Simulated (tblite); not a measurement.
## C$_{4}$H$_{11}$NO$_{3}$Si: geometry relaxation (part 3 of 3)

C$_{4}$H$_{11}$NO$_{3}$Si; GFN2-xTB geometry optimisation, gas phase (tblite 0.8.0). It belongs to a series of runs on one base structure; here: constitutional isomer.

Geometry of the input (Å):
```
C  3.1430  -0.0581  0.1345
O  2.1047  -0.5881  -0.6645
C  0.9395  -0.3212  0.0365
C  0.1430  -1.5282  0.3878
O  -1.0859  -1.1249  0.9195
Si -1.4309  0.2223  -0.1000
C  -1.8450  1.7542  0.8735
N  -2.6462  -0.1255  -1.3195
O  0.1434  0.4580  -0.8085
H  3.1142  -0.5437  1.1351
H  4.0822  -0.2881  -0.4128
H  3.0484  1.0408  0.2364
H  1.1436  0.2362  0.9944
H  0.0413  -2.2523  -0.4550
H  0.6797  -2.1264  1.1882
H  -1.1924  2.5604  0.4847
H  -1.5505  1.6717  1.9546
H  -2.8943  2.0880  0.7461
H  -2.3349  -0.8299  -2.0039
H  -3.6082  -0.2344  -0.9688
```

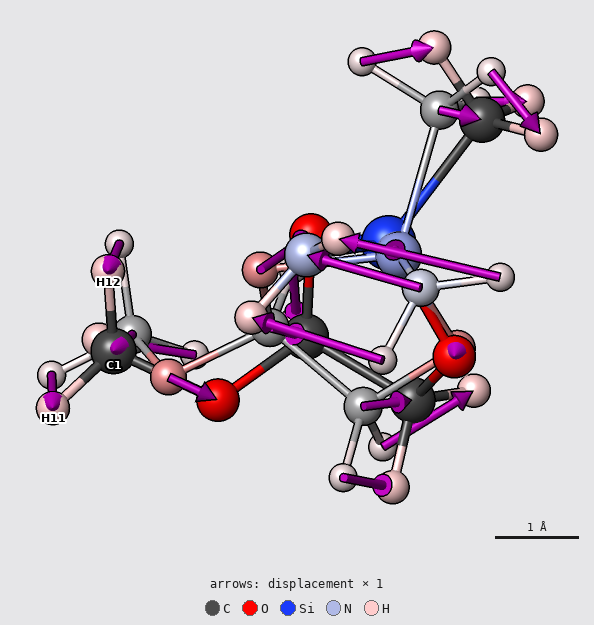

*Start (faint) and end (solid) with the displacements as pink arrows, at true length (ball-and-stick view, seen at a tilt). The two geometries are laid on each other by the best rigid fit.*

The atom that moves furthest after the best rigid fit is H20 (2.02 Å). By element the largest moves are H 2.02 Å, N 1.58 Å, O 1.46 Å, C 1.09 Å, Si 0.40 Å. Among the contacts that change: Si6–O9 1.742 → 1.653 Å, O5–Si6 1.724 → 1.653 Å, C3–C4 1.488 → 1.541 Å, C4–H15 1.134 → 1.094 Å. Among the angles that change: C4–O5–Si6 100.2° → 111.8°, C3–O9–Si6 101.1° → 110.1°, C1–O2–C3 105.0° → 113.6°. Over 139 geometry steps the energy falls by 109.1 kJ/mol. Largest force component: 2.6 eV/Å at the start, 0.009 eV/Å at the end. (Atoms are counted from 1 in the order of the input.)

**Summary**

- outcome: converged
- total energy: −847.0792 eV
- wall time: 1.2 s
- peak memory: 0.18 GiB

Hardware: one thread of Arm Neoverse V1. The host was shared with other jobs.
